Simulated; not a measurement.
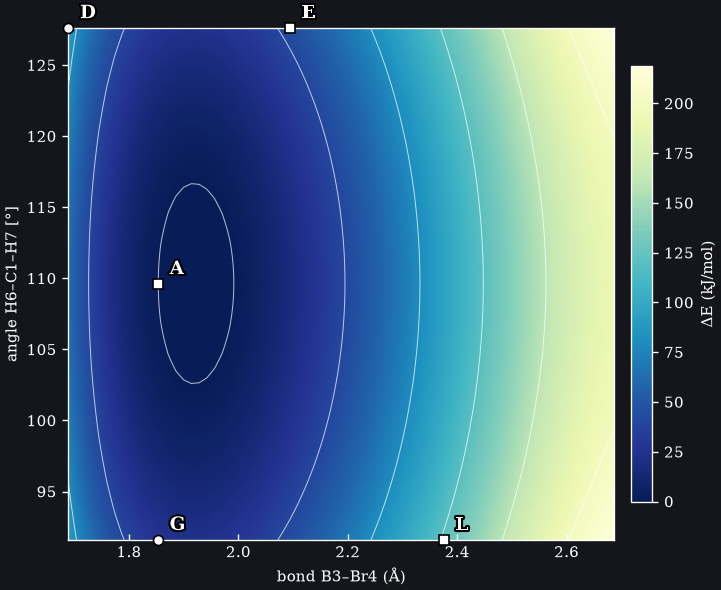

CH₄BBrO, SMILES COBBr. 
- Two internal coordinates are moved rigidly from the geometry relaxed at PBE0-D4/def2-TZVP, all others fixed.
- The first coordinate is: bond B3–Br4; the second: angle H6–C1–H7.
- The scan uses a 5 × 5 grid.
- Energies: kJ/mol, counted from the lowest grid point.
- Method: RKS PBE0-D4/def2-TZVPP.

In the figure: a smooth colour map with a few white contour lines, lettered points. Between grid points the surface is interpolated.

Q: Is D the lowest point of the computed grid?

A: No. D lies 91 kJ/mol above the lowest grid point, which is at bond B3–Br4 = 1.853 Å, angle H6–C1–H7 = 109.6°.

Q: Rank the lettered points by energy, lowest first.

A: A (0 kJ/mol), G (27 kJ/mol), E (44 kJ/mol), D (91 kJ/mol), L (122 kJ/mol).

Timing: 25 timed runs behind this (PBE0-D4/def2-TZVPP; inputs of 8 atoms) took 1.4 to 3 s of wall time each (median 2.3 s), on 4 threads (processor not recorded). The program was a development build.
